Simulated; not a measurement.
C₂H₇BGeN₂ (SMILES [BH2][Ge]1([NH2])[NH][C]1=C)

The calculation's input:

```
crystal:
  periodic: [false, false, false]
  atoms:
    - { symbol: B, position_ang: [0.2637, -2.0195, -1.0433] }
    - { symbol: Ge, position_ang: [0.2951, -0.3403, 0.1193] }
    - { symbol: "N", position_ang: [1.4716, -0.2879, 1.527] }
    - { symbol: "N", position_ang: [-1.2538, 0.1123, 0.6841] }
    - { symbol: C, position_ang: [-0.6322, 1.1471, -0.232] }
    - { symbol: C, position_ang: [-0.6837, 2.3476, -0.8172] }
    - { symbol: H, position_ang: [-0.758, -2.5965, -1.1219] }
    - { symbol: H, position_ang: [1.2213, -2.3243, -1.6309] }
    - { symbol: H, position_ang: [1.2606, -1.0678, 2.2128] }
    - { symbol: H, position_ang: [2.4476, -0.5026, 1.1656] }
    - { symbol: H, position_ang: [-2.1742, -0.1633, 1.2734] }
    - { symbol: H, position_ang: [-1.58076, 2.94446, -0.69498] }
    - { symbol: H, position_ang: [0.19988, 2.73145, -1.40028] }
basis:
  gaussian: { orbitals: def2-SVP }
hamiltonian:
  xc: pbe
  dispersion: d4
relax:
  f_tol: 0.015
  max_steps: 40
output:
  orbitals: {}
```

Command:

```sh
dft run input.yaml --threads 2 --pin off --max-ram 3072MiB --backend cpu --events-out ev --progress --plain --runs-dir out
```

The fields are those of the relaxed geometry.

All numbers below come from RKS PBE-D4/def2-SVP.

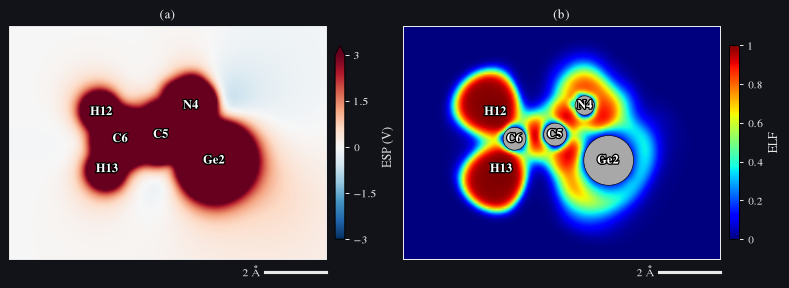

Figure 1. (a) molecular electrostatic potential; (b) electron localisation function on the plane of atoms N4, C5 and C6. Grey discs cover the atomic cores in the ELF map.

Interpret the plot.

- Atoms in the plane: Ge, N, C and H.
- C–C (1.35 Å): the ELF peaks at about 0.90 between the atoms (localised, covalent bonding).
- C–N (1.37 Å): the ELF peaks at about 0.90 between the atoms (localised, covalent bonding).
- C–Ge (1.96 Å): the ELF peaks at about 0.80 in the valence shell of C, 0.7 Å from its nucleus, and is about 0.50 at the midpoint.
- Ge–N (1.98 Å): the ELF peaks at about 0.80 in the valence shell of N, 0.6 Å from its nucleus, and is about 0.35 at the midpoint.
- In this plane, outside the dense part of the molecule, the potential is most negative (−0.6 V) near N4.

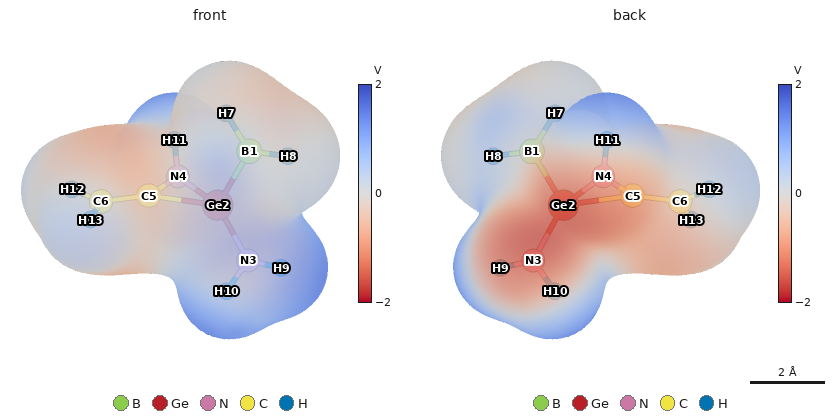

Figure 2. The molecular electrostatic potential painted on the density surface at 0.001 e/bohr³, seen from the front and from behind; the colour scale runs from red (negative) to blue (positive).

Which sites attract a positive test charge, and which a negative one?

A positive charge is drawn to the negative regions and a negative charge to the positive ones. The most negative region (about −1.5 V) lies over N3 and N4, the most positive (about +1.3 V) over H9.

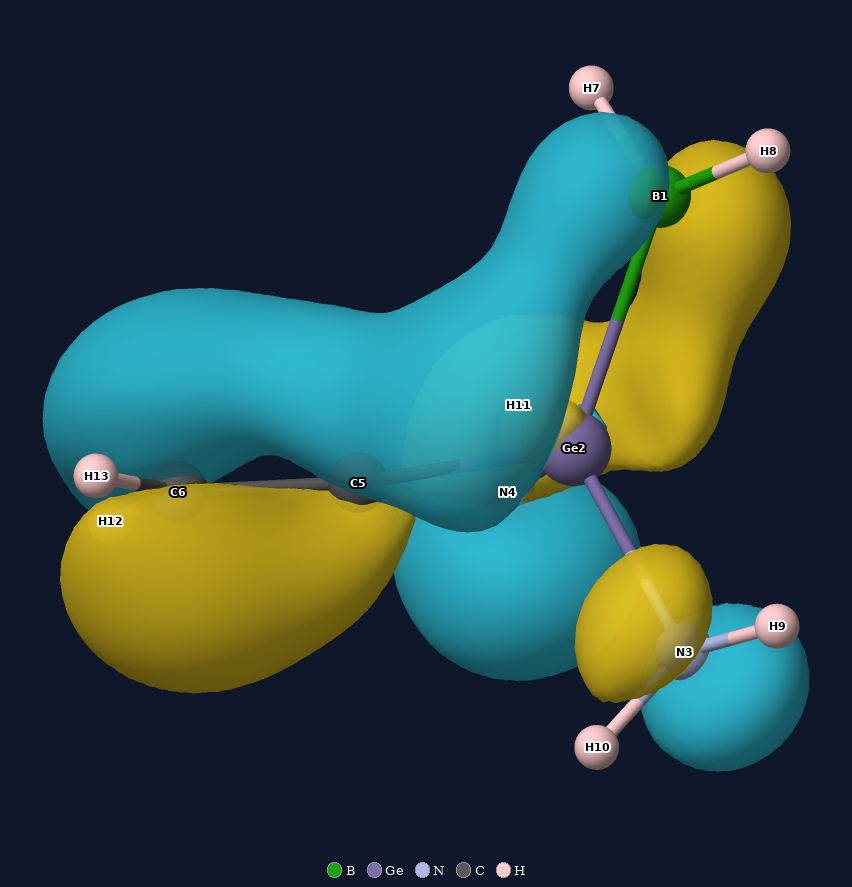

Figure 3. The HOMO at ±0.1 Å⁻³ᐟ² (yellow and cyan are the two phases), seen at a tilt.

What is the character of this orbital?

By Hirshfeld shares it lies mainly on N4 (about 30 %), C6 (about 25 %), C5 (about 15 %), Ge2 (about 10 %), B1 (about 5 %) and N3 (about 5 %). Its energy is −4.95 eV.

Time and hardware: the PBE-D4/def2-SVP relaxation behind this (13 atoms in its input) needed 98 s on 2 threads of Arm Neoverse V1, with a peak memory of 0.19 GiB. The host was shared, so the time is rough. The program was a development build.
